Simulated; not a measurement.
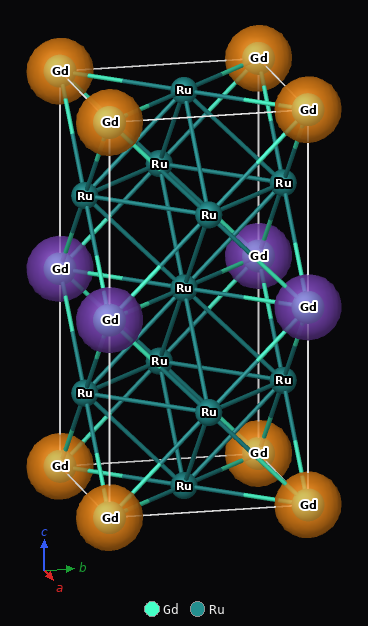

Figure 1: GdRu₃. Isosurfaces of the magnetisation density (up minus down) at +1.5 (orange) and −1.5 e/Å³ (purple), seen slightly off an axis. Sticks mark near contacts.

Space group Pm-3m; started from the AuCu3 prototype, which need not be the ambient phase; Hubbard U of 6 eV on Gd f only; spin-polarised.

Method: DFT PBE+U, scalar-relativistic, plane waves, PAW.

Core electrons are frozen (PAW), and the valence fields are smoothed inside the atomic spheres.

### Where is the spin, and how is it ordered?

The largest spin moments sit on Gd: +7.0 μB and −7.0 μB in one cell of 8 atoms, with smaller moments on other sites: Ru (±0.31 μB): antiferromagnetic in this solution, which needn't be the ground state, with some nearest magnetic neighbours parallel and some opposed. The cell of the calculation (8 atoms) carries 0.0 μB of net spin moment.

The PBE+U single point behind this (8 atoms in its input) took 62 s of wall time on 2 threads of Arm Neoverse V2, with a peak memory of 1.2 GiB. The host was shared with other jobs. The program was a development build.
